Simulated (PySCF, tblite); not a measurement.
# PH3O3: metal-cation adducts, part 3 of 3

tblite 0.8.0 and PySCF 2.14.0. Atoms count from 0. The steps go on from the part before.

## 12. Relaxing the molecule with GFN2-xTB

This step treats H₃KO₃P+, `OP(O)O.[K+]`.

The job: settings as JSON, then the geometry in Å.

```
{"job": {"kind": "relax", "xc": "GFN2-xTB", "basis": "xTB"}, "charge": 1, "multiplicity": 1}
O     -0.957400    -0.733400    -0.705600
P     -0.172000    -0.054800     0.541500
O     -0.001200     1.453200    -0.029300
O      1.337800    -0.587800     0.149400
H     -1.924500    -0.737900    -0.510500
H      0.179500     2.076800     0.669000
H      1.548800    -1.393400     0.660800
K     -0.960800    -1.912300    -3.255000
```

What it wrote:

```text
step      E/eV     max force
  0    -440.91398    1.741
  1    -440.98488    0.483
  2    -440.99799    0.427
  3    -441.01035    0.456
  4    -441.03504    0.774
  5    -441.07884    1.031
  6    -441.13534    1.340
  7    -441.20472    1.200
  8    -441.28401    0.881
  9    -441.35220    1.226
 10    -441.45789    1.826
 11    -441.54726    1.545
 12    -441.67747    1.419
 13    -441.74813    1.047
 14    -441.82641    1.080
 15    -441.87467    1.101
 16    -441.93805    0.654
 17    -441.95508    0.331
 18    -441.95744    0.318
 19    -441.96170    0.248
 20    -441.96655    0.193
 21    -441.97779    0.200
 22    -441.98436    0.199
 23    -441.99005    0.190
 24    -441.99387    0.228
 25    -442.00009    0.257
 26    -442.00896    0.211
 27    -442.01718    0.216
 28    -442.02306    0.209
 29    -442.02832    0.199
 30    -442.03275    0.235
 31    -442.03735    0.360
 32    -442.04402    0.320
 33    -442.05303    0.324
 34    -442.05979    0.302
 35    -442.06586    0.614
 36    -442.07601    0.351
 37    -442.08051    0.622
 38    -442.08687    0.270
 39    -442.08907    0.129
 40    -442.09129    0.225
 41    -442.09282    0.149
 42    -442.09455    0.127
 43    -442.09560    0.109
 44    -442.09627    0.048
 45    -442.09660    0.068
 46    -442.09677    0.036
 47    -442.09687    0.036
 48    -442.09692    0.043
 49    -442.09702    0.047
 50    -442.09713    0.042
 51    -442.09731    0.044
 52    -442.09747    0.036
 53    -442.09757    0.033
 54    -442.09766    0.038
 55    -442.09783    0.050
 56    -442.09814    0.066
 57    -442.09857    0.074
 58    -442.09895    0.054
 59    -442.09920    0.058
 60    -442.09927    0.076
 61    -442.09942    0.043
 62    -442.09967    0.058
 63    -442.10005    0.076
 64    -442.10021    0.039
 65    -442.10020    0.049
 66    -442.10025    0.007
```

Relaxation path: (not every step is listed)

| step | energy from step 0 (eV) | largest force (eV/Å) |
| --- | --- | --- |
| 0 | 0.0000 | 1.7411 |
| 1 | -0.0709 | 0.4833 |
| 2 | -0.0840 | 0.4266 |
| 3 | -0.0964 | 0.4562 |
| 4 | -0.1211 | 0.7741 |
| 5 | -0.1649 | 1.0311 |
| 6 | -0.2214 | 1.3403 |
| 7 | -0.2907 | 1.1996 |
| 8 | -0.3700 | 0.8813 |
| 13 | -0.8342 | 1.0467 |
| 18 | -1.0435 | 0.3178 |
| 23 | -1.0761 | 0.1899 |
| 28 | -1.1091 | 0.2092 |
| 33 | -1.1390 | 0.3242 |
| 38 | -1.1729 | 0.2703 |
| 43 | -1.1816 | 0.1093 |
| 48 | -1.1829 | 0.0432 |
| 53 | -1.1836 | 0.0333 |
| 58 | -1.1850 | 0.0542 |
| 61 | -1.1854 | 0.0426 |
| 62 | -1.1857 | 0.0577 |
| 63 | -1.1861 | 0.0760 |
| 64 | -1.1862 | 0.0387 |
| 65 | -1.1862 | 0.0486 |
| 66 | -1.1863 | 0.0071 |

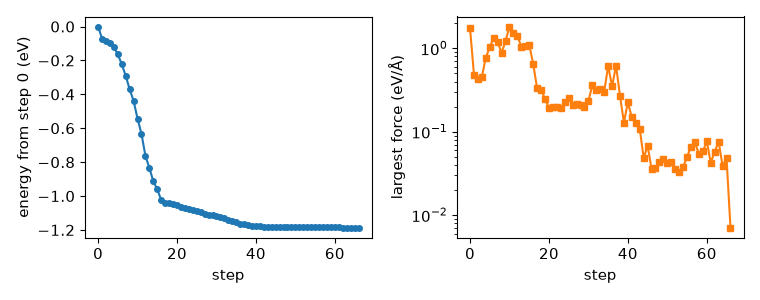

Energy and force, step by step.

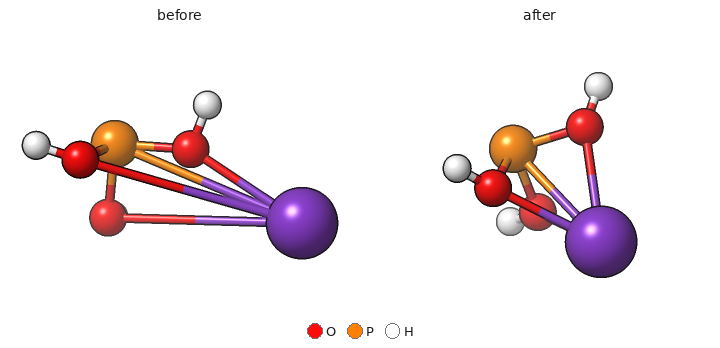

The geometry before (left) and after (right).

Close pairs (by a distance rule), those that changed most:

| bond | before (Å) | after (Å) | change (Å) |
| --- | --- | --- | --- |
| O2–K7 | 4.759 | 2.482 | -2.277 |
| O3–K7 | 4.316 | 2.500 | -1.816 |
| P1–K7 | 4.300 | 2.899 | -1.400 |
| O0–K7 | 2.809 | 2.485 | -0.324 |
| O0–H4 | 0.987 | 0.960 | -0.027 |
| P1–O3 | 1.648 | 1.626 | -0.023 |
| O3–H6 | 0.977 | 0.960 | -0.018 |
| O2–H5 | 0.953 | 0.960 | +0.006 |

The final coordinates are the input of the step that follows.

## 13. Harmonic vibrations with GFN2-xTB

The job: settings as JSON, then the geometry in Å.

```
{"job": {"kind": "ir", "xc": "GFN2-xTB", "basis": "xTB"}, "charge": 1, "multiplicity": 1}
O     -1.447539    -0.633973    -0.469278
P     -0.219646    -0.120762     0.463947
O      0.233933     1.095488    -0.515605
O      0.868162    -1.196131    -0.087238
H     -2.153286    -1.031502     0.045175
H      0.110666     1.955319    -0.107875
H      1.524885    -1.421751     0.574971
K      0.133071    -0.536236    -2.383767
```

What it wrote:

```text
mode    cm-1     km/mol
  1     105.3      3.15
  2     109.1      3.53
  3     171.3     27.11
  4     186.9     21.62
  5     267.4    178.77
  6     272.9    172.79
  7     386.4     15.76
  8     387.1     16.79
  9     469.1      1.50
 10     769.7    323.36
 11     771.0    323.72
 12     815.1      1.08
 13     931.4    135.94
 14     931.5    136.62
 15     996.3    349.57
 16    3558.1     48.79
 17    3562.7    101.17
 18    3562.9     97.15
ZPE 109.184  H(298)-E 131.764  G(298)-E 28.350 kJ/mol  S 346.85 J/(mol K)
```

The strongest bands and the atoms that carry them (share of the mass-weighted mode):

```
cm⁻¹  km/mol                               atoms
 267   178.8  H4 40 %, H5 20 %, O2 19 %, O0 14 %
 273   172.8  H6 41 %, O3 21 %, H5 17 %, O0 11 %
 770   323.4           P1 37 %, O2 35 %, O3 23 %
 771   323.7           O0 38 %, P1 37 %, O3 16 %
 931   135.9           H5 59 %, H6 17 %, H4 14 %
 932   136.6                    H4 46 %, H6 44 %
 996   349.6           H5 25 %, H4 24 %, H6 23 %
3563   101.2           H4 56 %, H5 24 %, H6 15 %
```

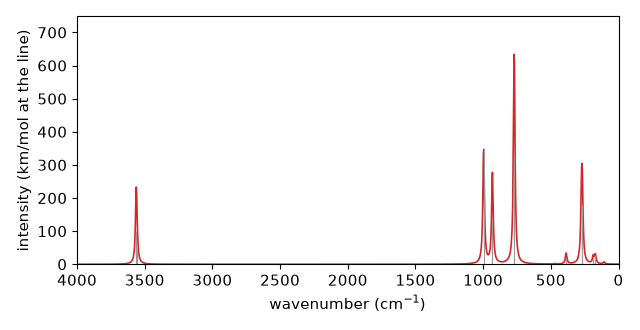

The infrared spectrum from these modes, unscaled. Lines are broadened to a width of 14 cm⁻¹ (Lorentzian).

## 14. Optimising the geometry at PBE0-D3(BJ)/def2-SVP

This step treats H3KO3P+, `OP(O)O.[K+]`.

The job, as its differences from that of step 13:

```diff
@@ -1,2 +1,2 @@
-{"job": {"kind": "ir", "xc": "GFN2-xTB", "basis": "xTB"}, "charge": 1, "multiplicity": 1}
+{"job": {"xc": "PBE0", "basis": "def2-SVP", "d3": "d3bj", "grid": 1, "kind": "geom"}, "charge": 1, "multiplicity": 1}
 O     -1.447539    -0.633973    -0.469278
```

What it wrote:

```text
step   0  E = -1167.78054507  max force = 0.049844
step   1  E = -1167.79247658  max force = 0.006027
step   2  E = -1167.79276329  max force = 0.000887
step   3  E = -1167.79278922  max force = 0.000579
step   4  E = -1167.79280706  max force = 0.000446
step   5  E = -1167.79281291  max force = 0.000195
optimisation converged
```

Wall time 11 s (1 thread of AMD EPYC 9B45, shared host).

Along the way:

```csv
step,energy from step 0 (eV),largest force component (eV/Å)
0,0.0000,2.5631
1,-0.3247,0.3099
2,-0.3325,0.0456
3,-0.3332,0.0298
4,-0.3337,0.0229
5,-0.3338,0.0100
```

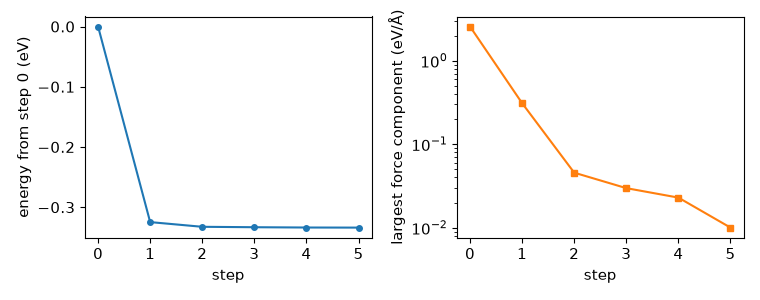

Energy and largest force along the relaxation.

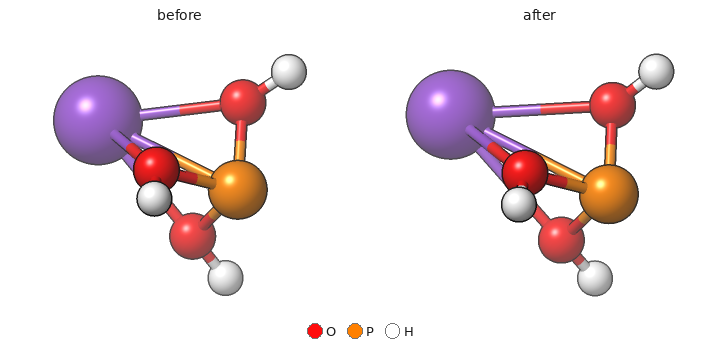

The geometry before (left) and after (right).

Distances of close pairs at the start and the end, largest changes first:

```csv
bond,before (Å),after (Å),change (Å)
P1–K7,2.899,3.282,+0.382
O2–K7,2.482,2.783,+0.300
O0–K7,2.485,2.778,+0.294
O3–K7,2.500,2.784,+0.284
O0–P1,1.625,1.659,+0.034
P1–O2,1.626,1.659,+0.033
P1–O3,1.626,1.659,+0.033
O2–H5,0.960,0.968,+0.008
```

The end geometry stands in the next job.

```
                         at the end point                value
  point group (found at 0.08 Å tolerance)                   C3
rotational constants (GHz, main isotopes)  4.623, 1.877, 1.876
```

## 15. Harmonic vibrations (H3KO3P+): PBE0-D3(BJ)/def2-SVP

The job: settings as JSON, then the geometry in Å.

```
{"job": {"xc": "PBE0", "basis": "def2-SVP", "d3": "d3bj", "grid": 2, "kind": "hessian"}, "charge": 1, "multiplicity": 1}
O     -1.463827    -0.629807    -0.413286
P     -0.227126    -0.104313     0.559977
O      0.237299     1.114071    -0.466006
O      0.872611    -1.194992    -0.033961
H     -2.163889    -1.088638     0.072074
H      0.031636     1.996872    -0.127410
H      1.591795    -1.386985     0.584076
K      0.170058    -0.595897    -2.660157
```

What it wrote:

```text
coarse grid: 9160 points
cycle   1  E = -1167.5264278788  dE =  8.201e-01  |g| = 1.017e+00  |ddm| = 2.880e+00
cycle   2  E = -1167.2474326280  dE =  2.790e-01  |g| = 1.563e+00  |ddm| = 1.752e+00
cycle   3  E = -1167.7183180822  dE = -4.709e-01  |g| = 5.303e-02  |ddm| = 1.160e+00
cycle   4  E = -1167.7189945217  dE = -6.764e-04  |g| = 1.224e-02  |ddm| = 7.812e-02
cycle   5  E = -1167.7190309514  dE = -3.643e-05  |g| = 3.245e-03  |ddm| = 1.949e-02
cycle   6  E = -1167.7190331915  dE = -2.240e-06  |g| = 3.936e-04  |ddm| = 3.265e-03
final grid: 74344 points
cycle   7  E = -1167.7929232080  dE = -3.505e-05  |g| = 6.155e-03  |ddm| = 2.027e-02
cycle   8  E = -1167.7929159624  dE =  7.246e-06  |g| = 8.756e-03  |ddm| = 9.753e-03
cycle   9  E = -1167.7929299854  dE = -1.402e-05  |g| = 3.557e-04  |ddm| = 5.934e-03
cycle  10  E = -1167.7929300155  dE = -3.010e-08  |g| = 1.139e-04  |ddm| = 5.593e-04
cycle  11  E = -1167.7929300177  dE = -2.247e-09  |g| = 5.948e-05  |ddm| = 1.318e-04
cycle  12  E = -1167.7929300184  dE = -6.555e-10  |g| = 1.191e-05  |ddm| = 4.803e-05
cycle  13  E = -1167.7929300184  dE = -2.797e-11  |g| = 1.375e-06  |ddm| = 1.122e-05
converged SCF energy = -1167.7929300184

mode    cm-1
  1     107.0
  2     109.1
  3     167.4
  4     244.6
  5     251.3
  6     283.7
  7     403.9
  8     404.4
  9     494.1
 10     821.9
 11     822.2
 12     836.5
 13     983.8
 14     984.7
 15    1067.2
 16    3856.7
 17    3857.8
 18    3861.2
ZPE 116.979  H(298)-E 139.054  G(298)-E 36.084 kJ/mol  S 345.36 J/(mol K)
```

It took 50 s on 1 thread of AMD EPYC 9B45, shared host; peak memory 1.5 GiB.

Zero-point energy 116.98 kJ/mol (xTB gave 109.18).

## 16. Single point (H3KO3P+): wB97X-D3(BJ)/def2-TZVP

Geometry: PBE0-D3(BJ)/def2-SVP.

The job, as its differences from that of step 15:

```diff
@@ -1,2 +1,2 @@
-{"job": {"xc": "PBE0", "basis": "def2-SVP", "d3": "d3bj", "grid": 2, "kind": "hessian"}, "charge": 1, "multiplicity": 1}
+{"job": {"kind": "sp", "xc": "wB97X", "basis": "def2-TZVP", "d3": "d3bj", "grid": 2}, "charge": 1, "multiplicity": 1}
 O     -1.463827    -0.629807    -0.413286
```

What it wrote:

```text
coarse grid: 9160 points
cycle   1  E = -1168.6886545484  dE =  7.496e-01  |g| = 9.864e-01  |ddm| = 2.149e+00
cycle   2  E = -1168.6709038080  dE =  1.775e-02  |g| = 1.080e+00  |ddm| = 9.487e-01
cycle   3  E = -1168.8614759775  dE = -1.906e-01  |g| = 5.035e-02  |ddm| = 4.864e-01
cycle   4  E = -1168.8621502715  dE = -6.743e-04  |g| = 1.137e-02  |ddm| = 5.022e-02
cycle   5  E = -1168.8622067557  dE = -5.648e-05  |g| = 2.560e-03  |ddm| = 1.696e-02
cycle   6  E = -1168.8622113963  dE = -4.641e-06  |g| = 8.895e-04  |ddm| = 6.119e-03
final grid: 74344 points
cycle   7  E = -1168.8672760445  dE = -6.326e-05  |g| = 4.476e-03  |ddm| = 1.689e-02
cycle   8  E = -1168.8672765559  dE = -5.115e-07  |g| = 3.950e-03  |ddm| = 3.533e-03
cycle   9  E = -1168.8672789222  dE = -2.366e-06  |g| = 5.383e-04  |ddm| = 1.815e-03
cycle  10  E = -1168.8672789828  dE = -6.059e-08  |g| = 1.040e-04  |ddm| = 4.394e-04
cycle  11  E = -1168.8672789862  dE = -3.375e-09  |g| = 2.895e-05  |ddm| = 1.034e-04
converged SCF energy = -1168.8672789862
```

Wall time 3.6 s (1 thread of AMD EPYC 9B45, shared host); peak memory 0.77 GiB.

## 17. Metal-cation adducts: wB97X-D3(BJ)/def2-TZVP

This step combines the energies above: geometries from PBE0-D3(BJ)/def2-SVP, zero-point and thermal terms from PBE0-D3(BJ)/def2-SVP.

The job: settings as JSON, then the geometry in Å.

```
{"job": {"kind": "mc", "partners": ["Ga+", "K+", "Na+"], "geom": {"xc": "PBE0", "basis": "def2-SVP", "d3": "d3bj", "grid": 1}, "hess": 1, "level": {"xc": "wB97X", "basis": "def2-TZVP", "d3": "d3bj"}}, "charge": 0, "multiplicity": 1}
O     -0.973672    -0.727277    -0.700301
P     -0.161247    -0.063464     0.564514
O     -0.018610     1.460836    -0.032470
O      1.340276    -0.602470     0.170046
H     -1.921262    -0.734014    -0.521855
H      0.190540     2.078508     0.677731
H      1.548405    -1.399180     0.671798
```

Output (the driver's rows laid out field by field):

```text
metal-cation adducts, wB97X-D3(BJ)/def2-TZVP // PBE0-D3(BJ)/def2-SVP

row 1
  formula                 GaH3O3P
  charge                  1
  multiplicity            1
  smiles                  OP(O)O.[Ga+]
  kept                    yes
  pieces                  2
  point_group             C3
  partner                 Ga+
  start_atom              0
  nearest                 0 O 2.539
  parent_bonds_kept       yes
  electronic              175.46
  enthalpy                174.89
  free_energy             139.88
  partner_charge          0.647

row 2
  formula                 H3KO3P
  charge                  1
  multiplicity            1
  smiles                  OP(O)O.[K+]
  kept                    yes
  pieces                  1
  point_group             C3
  partner                 K+
  start_atom              0
  bound_to                0 O 2.778; 1 P 3.282; 2 O 2.783; 3 O 2.784
  nearest                 0 O 2.778
  parent_bonds_kept       yes
  electronic              144.32
  enthalpy                143.01
  free_energy             109.67

row 3
  formula                 H3NaO3P
  charge                  1
  multiplicity            1
  smiles                  OP(O)O.[Na+]
  kept                    yes
  pieces                  1
  point_group             C3
  partner                 Na+
  start_atom              0
  bound_to                0 O 2.407; 1 P 2.87; 2 O 2.404; 3 O 2.405
  nearest                 2 O 2.404
  parent_bonds_kept       yes
  electronic              181.77
  enthalpy                180.3
  free_energy             145.06
  partner_charge          0.87
```

Wall time 4.3 min (1 thread of AMD EPYC 9B45, shared host).

Some single points behind these values are not shown above.

Energy given off on binding (kJ/mol, gas phase, 298 K for the thermal columns):

```csv
partner,nearest atom,electronic,enthalpy,free energy
Ga+,"O0, 2.54 Å",175.5,174.9,139.9
K+,"O0, 2.78 Å",144.3,143.0,109.7
Na+,"O2, 2.40 Å",181.8,180.3,145.1
```

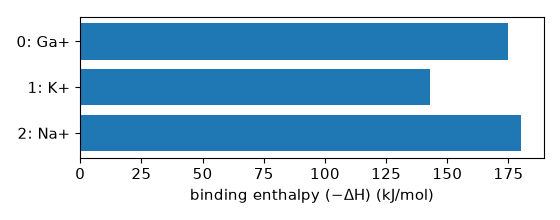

Energy given off on binding, as enthalpies.

## 18. Summary of results

The summary covers parts 1 to 3.

| quantity | value |
| --- | --- |
| strongest single infrared mode (GFN2-xTB) | 924 cm⁻¹, 322 km/mol |
| zero-point energy (GFN2-xTB) | 25.7 kcal/mol |
| point group | C3 |
| rotational constants (main isotopes) | 7.39, 7.37, 4.50 GHz |
| binding enthalpy (−ΔH), Ga+ (wB97X-D3(BJ)/def2-TZVP) | 174.9 kJ/mol |
| binding enthalpy (−ΔH), K+ (wB97X-D3(BJ)/def2-TZVP) | 143.0 kJ/mol |
| binding enthalpy (−ΔH), Na+ (wB97X-D3(BJ)/def2-TZVP) | 180.3 kJ/mol |

In words: All 15 modes are real, so the xTB geometry is a minimum. GFN2-xTB is a fitted tight-binding method: band positions and strengths are rough. Its intensities can rank the bands wrongly. The optimisation took 4 steps and gained 0.059 eV; among the close pairs (by a distance rule), P1–O3 changed most, from 1.632 to 1.643 Å (PBE0/def2-SVP). Steps that list no spin-orbit terms leave them out, which matters at and beside the heavy atoms. At wB97X-D3(BJ)/def2-TZVP the binding enthalpy (−ΔH) runs from 143.0 kJ/mol (K+) to 180.3 kJ/mol (Na+).
